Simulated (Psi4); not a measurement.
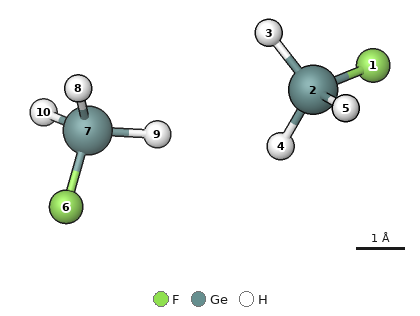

**Figure 1.** The structure (ball-and-stick view, seen at a tilt; atoms are numbered from 1 in the order of the input). Sticks mark near contacts. Bond lengths as drawn: F–Ge 1.74 Å and Ge–H 1.53 Å.

Run report: Ge2H6F2, interaction calculation (part 1 of 2)

The run: interaction calculation of Ge2H6F2, SMILES [F][GeH3].[F][GeH3]. Method and program: HF/def2-SVP, RHF (Psi4 1.11).

**The input (job.inp)**
```
memory 1600 MB

molecule {
  0 1
  F     -1.056500     0.489040     1.170460
  Ge     0.058200    -0.026860    -0.064540
  H      1.321000    -0.497260     0.666860
  H     -0.637800    -1.163260    -0.822940
  H      0.315100     1.198340    -0.949840
  --
  0 1
  F      1.050780    -5.162150    -2.645290
  Ge     1.353030    -4.786780    -0.971470
  H      2.730630    -4.115290    -0.924510
  H      0.225990    -3.844140    -0.533030
  H      1.325890    -6.123100    -0.220230
  units angstrom
  symmetry c1
  no_reorient
  no_com
}


result = energy('scf/def2-SVP', bsse_type='cp')
print_variables()
```

Command:
```bash
psi4 -i job.inp -o job.out -n 1
```

**What the program printed**
```
Psi4 1.11 release

  //>>>>>>>>>>>>>>>>>>>>>>>>>>>>>>>>>>>//
  //   ManyBody Setup: N-Body Levels 2 //
  //<<<<<<<<<<<<<<<<<<<<<<<<<<<<<<<<<<<//

    Model chemistry "(auto)" (§A):          3
        Number of 1-body computations:      2 (nocp: 0, cp: 2, vmfc_compute: 0)
        Number of 2-body computations:      1 (nocp: 0, cp: 1, vmfc_compute: 0)

    -----------------------------------------------------------------------
                               Psi4 1.11 release

    h
    h
    h

    -----------------------------------------------------------------------

    Memory:     1.5 GiB
    Threads:    1
                ecpint, einsums, f̶o̶r̶t̶e̶, gauxc, gcp, g̶d̶m̶a̶, geometric, g̶p̶u̶_̶d̶f̶c̶c̶,
                i̶n̶t̶e̶g̶r̶a̶t̶o̶r̶x̶x̶, i̶p̶i̶, libefp, m̶d̶i̶, m̶p̶2̶d̶, m̶r̶c̶c̶, ooo,
                o̶p̶e̶n̶f̶e̶r̶m̶i̶o̶n̶p̶s̶i̶4̶, pcmsolver, p̶s̶i̶4̶f̶o̶c̶k̶c̶i̶, p̶s̶i̶x̶a̶s̶,
                p̶y̶e̶i̶n̶s̶u̶m̶s̶, r̶e̶s̶p̶, s̶i̶m̶i̶n̶t̶, s̶n̶s̶m̶p̶2̶,
                v̶2̶r̶d̶m̶_̶c̶a̶s̶s̶c̶f̶

   => Loading Basis Set <=

    Name: DEF2-SVP
    Role: ORBITAL
    Keyword: BASIS

         ---------------------------------------------------------
                                   SCF
                              RHF Reference
                        1 Threads,   1525 MiB Core
         ---------------------------------------------------------

  ==> Geometry <==

    Molecular point group: c1
    Full point group: C1

    Geometry (in Bohr), charge = 0, multiplicity = 1:

       Center              X                  Y                   Z               Mass
    ------------   -----------------  -----------------  -----------------  -----------------
      Gh(F)          -1.996495651546     0.924151664394     2.211848840803    18.998403162730
      Gh(GE)          0.109982060502    -0.050758043730    -0.121962924137    73.921177761000
      Gh(H)           2.496328211730    -0.939685213145     1.260182764023     1.007825032230
      Gh(H)          -1.205267322817    -2.198242812700    -1.555131217684     1.007825032230
      Gh(H)           0.595452702132     2.264534405181    -1.794937463005     1.007825032230
         F            1.985686418109    -9.755049718532    -4.998873622412    18.998403162730
         GE           2.556856139528    -9.045703222819    -1.835812239099    73.921177761000
         H            5.160142849959    -7.776771026835    -1.747070700247     1.007825032230
         H            0.427059207092    -7.264371787917    -1.007280716653     1.007825032230
         H            2.505568972483   -11.570982038791    -0.416174384610     1.007825032230

  Running in c1 symmetry.

  Rotational constants: A =      0.20774  B =      0.00639  C =      0.00630 [cm^-1]
  Rotational constants: A =   6227.88392  B =    191.42426  C =    188.79040 [MHz]
  Nuclear repulsion =  126.699054983976382

  Charge       = 0
  Multiplicity = 1
  Electrons    = 44
  Nalpha       = 22
  Nbeta        = 22

  ==> Algorithm <==

  SCF Algorithm Type is DF.
  DIIS enabled.
  MOM disabled.
  Fractional occupation disabled.
  Guess Type is SAD.
  Energy threshold   = 1.00e-06
  Density threshold  = 1.00e-06
  Integral threshold = 1.00e-12

  ==> Primary Basis <==

  Basis Set: DEF2-SVP
    Blend: DEF2-SVP
    Number of shells: 54
    Number of basis functions: 122
    Number of Cartesian functions: 130
    Spherical Harmonics?: true
    Max angular momentum: 2

   => Loading Basis Set <=

    Name: (DEF2-SVP AUX)
    Role: JKFIT
    Keyword: DF_BASIS_SCF

  ==> Integral Setup <==

  DFHelper Memory: AOs need 0.075 GiB; user supplied 1.118 GiB.
  SCF_SUBTYPE=INCORE selected. In-core MEM_DF algorithm will be used.
  Using in-core AOs.

  ==> MemDFJK: Density-Fitted J/K Matrices <==

    J tasked:                   Yes
    K tasked:                   Yes
    wK tasked:                   No
    Memory [MiB]:              1144
    Algorithm:                 Core
    Schwarz Cutoff:           1E-12
    Mask sparsity (%):      24.1199
    Fitting Condition:        1E-10

   => Auxiliary Basis Set <=

  Basis Set: (DEF2-SVP AUX)
    Blend: DEF2-UNIVERSAL-JKFIT
    Number of shells: 206
    Number of basis functions: 794
    Number of Cartesian functions: 1048
    Spherical Harmonics?: true
    Max angular momentum: 5

  Minimum eigenvalue in the overlap matrix is 1.8882902143E-02.
  Reciprocal condition number of the overlap matrix is 4.7740737599E-03.
    Using symmetric orthogonalization.

  ==> Pre-Iterations <==

  SCF Guess: Superposition of Atomic Densities via on-the-fly atomic UHF (no occupation information).

   -------------------------
    Irrep   Nso     Nmo
   -------------------------
     A        122     122
   -------------------------
    Total     122     122
   -------------------------

  ==> Iterations <==

                           Total Energy        Delta E     RMS |[F,P]|

   @DF-RHF iter SAD: -2171.92687822690323   -2.17193e+03   0.00000e+00
   @DF-RHF iter   1: -2175.22337905199811   -3.29650e+00   1.68786e-02 ADIIS/DIIS
   @DF-RHF iter   2: -2175.81894295987422   -5.95564e-01   1.30929e-02 ADIIS/DIIS
   @DF-RHF iter   3: -2176.22581209277314   -4.06869e-01   6.36856e-04 ADIIS/DIIS
   @DF-RHF iter   4: -2176.22843561955460   -2.62353e-03   1.66977e-04 ADIIS/DIIS
   @DF-RHF iter   5: -2176.22863790287738   -2.02283e-04   5.84672e-05 DIIS
   @DF-RHF iter   6: -2176.22867318922863   -3.52864e-05   1.16876e-05 DIIS
   @DF-RHF iter   7: -2176.22867556074880   -2.37152e-06   2.49926e-06 DIIS
   @DF-RHF iter   8: -2176.22867567762751   -1.16879e-07   4.94366e-07 DIIS
  Energy and wave function converged.

  ==> Post-Iterations <==

    Orbital Energies [Eh]
    ---------------------

    Doubly Occupied:

       1A   -405.236892     2A    -52.162415     3A    -46.264095
       4A    -46.263502     5A    -46.263499     6A    -26.242384
       7A     -7.221834     8A     -5.201850     9A     -5.199093
      10A     -5.199089    11A     -1.687763    12A     -1.674582
      13A     -1.674581    14A     -1.669433    15A     -1.669433
      16A     -1.494751    17A     -0.760568    18A     -0.624802
      19A     -0.624785    20A     -0.603290    21A     -0.486625
      22A     -0.486599

    Virtual:

      23A      0.087733    24A      0.122101    25A      0.170094
      26A      0.180278    27A      0.193293    28A      0.201844
      29A      0.208134    30A      0.230722    31A      0.298688
      32A      0.314040    33A      0.316922    34A      0.358829
      35A      0.419013    36A      0.443394    37A      0.511597
      38A      0.552807    39A      0.561939    40A      0.563042
      41A      0.628953    42A      0.635747    43A      0.651976
      44A      0.712838    45A      0.776000    46A      0.792676
      47A      0.850615    48A      0.928267    49A      0.942200
      50A      0.972326    51A      0.990122    52A      1.002845
      53A      1.047038    54A      1.076930    55A      1.077311
      56A      1.082831    57A      1.092569    58A      1.436086
      59A      1.553117    60A      1.555186    61A      1.584632
      62A      1.604219    63A      1.765634    64A      1.771766
      65A      1.820774    66A      1.821058    67A      1.851991
      68A      1.866103    69A      2.000034    70A      2.004618
      71A      2.005845    72A      2.073918    73A      2.146446
      74A      2.168942    75A      2.170883    76A      2.183731
      77A      2.195219    78A      2.215668    79A      2.383132
      80A      2.384290    81A      2.526095    82A      2.716685
      83A      2.720290    84A      2.764024    85A      2.765711
      86A      2.768067    87A      2.961807    88A      3.045482
      89A      3.046333    90A      3.393283    91A      3.396430
      92A      3.445428    93A      3.511783    94A      3.511847
      95A      3.561772    96A      3.561877    97A      3.662702
      98A      3.664164    99A      3.910274   100A      4.271663
     101A      4.913914   102A      4.913936   103A      4.988414
     104A      4.988653   105A      5.249700   106A      7.013858
     107A      7.018211   108A      7.183252   109A      8.716598
     110A      8.723439   111A      8.817869   112A     22.766211
     113A     22.768273   114A     22.909948   115A     22.924178
     116A     22.925235   117A     33.087768   118A     44.118595
     119A    109.165463   120A    109.175242   121A    109.276996
     122A    581.213846

    Final Occupation by Irrep:
              A
    DOCC [    22 ]
    NA   [    22 ]
    NB   [    22 ]

  @DF-RHF Final Energy: -2176.22867567762751

   => Energetics <=

    Nuclear Repulsion Energy =            126.6990549839763815
    One-Electron Energy =               -3288.4319467757882194
    Two-Electron Energy =                 985.5042161141843735
    Total Energy =                      -2176.2286756776275070

Computation Completed

Properties will be evaluated at   0.000000,   0.000000,   0.000000 [a0]

Properties computed using the SCF density matrix

 Multipole Moments:

 ------------------------------------------------------------------------------------
     Multipole            Electronic (a.u.)      Nuclear  (a.u.)        Total (a.u.)
 ------------------------------------------------------------------------------------

 L = 1.  Multiply by 2.5417464519 to convert [e a0] to [Debye]
 Dipole X            :       -107.6130218          107.7833453            0.1703234
 Dipole Y            :        404.0817613         -403.8700755            0.2116858
 Dipole Z            :        107.8499303         -106.9063801            0.9435502
 Magnitude           :                                                    0.9818900

 ------------------------------------------------------------------------------------

	total time  =          1 seconds =       0.02 minutes

    Psi4 run time: 0:00:01.46

    -----------------------------------------------------------------------
                               Psi4 1.11 release

    h
    h
    h

    -----------------------------------------------------------------------

    Memory:     1.5 GiB
    Threads:    1
                ecpint, einsums, f̶o̶r̶t̶e̶, gauxc, gcp, g̶d̶m̶a̶, geometric, g̶p̶u̶_̶d̶f̶c̶c̶,
                i̶n̶t̶e̶g̶r̶a̶t̶o̶r̶x̶x̶, i̶p̶i̶, libefp, m̶d̶i̶, m̶p̶2̶d̶, m̶r̶c̶c̶, ooo,
                o̶p̶e̶n̶f̶e̶r̶m̶i̶o̶n̶p̶s̶i̶4̶, pcmsolver, p̶s̶i̶4̶f̶o̶c̶k̶c̶i̶, p̶s̶i̶x̶a̶s̶,
                p̶y̶e̶i̶n̶s̶u̶m̶s̶, r̶e̶s̶p̶, s̶i̶m̶i̶n̶t̶, s̶n̶s̶m̶p̶2̶,
                v̶2̶r̶d̶m̶_̶c̶a̶s̶s̶c̶f̶

  ==> Geometry <==

    Molecular point group: c1
    Full point group: C1

    Geometry (in Bohr), charge = 0, multiplicity = 1:
```

The Psi4 run behind this (10 atoms in its input) took 6.6 s of wall time on one thread of Intel Xeon Platinum 8581C (Emerald Rapids). The host was shared, so the time is rough.
